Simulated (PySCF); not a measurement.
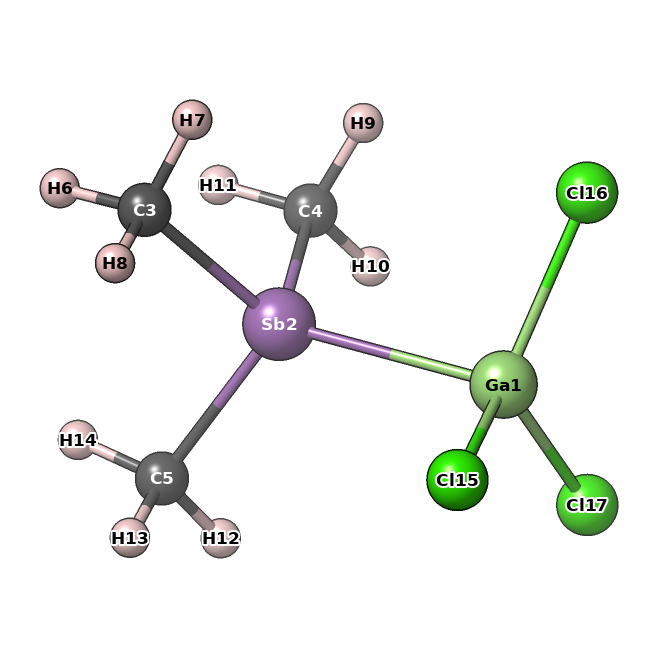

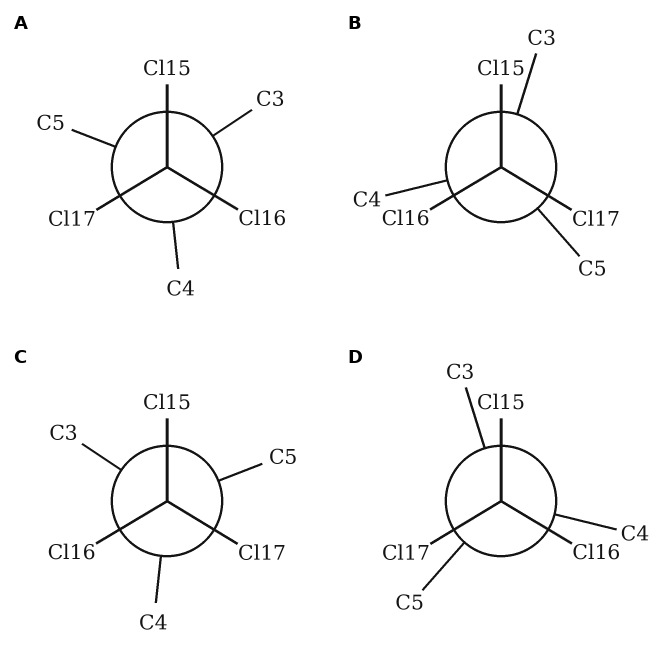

Depth is shown by fading: the farther an atom, the more it takes the colour of the background. Bonds that would overlap in a projection are set slightly apart. The geometry was computed by an optimisation with PBE0-D3(BJ)/def2-SVP. No frequency run is at hand to confirm it as a minimum.

> Which Newman projection shows the view along Ga1–Sb2, with Ga1 in front?

A. The torsion angle Cl15–Ga1–Sb2–C3 is 56°, synclinal (gauche).

Cost: the PBE0-D3(BJ)/def2-SVP geometry optimisation behind this took 16 min (wall time) on one thread of Intel Xeon at 2.5 GHz. Shared host.
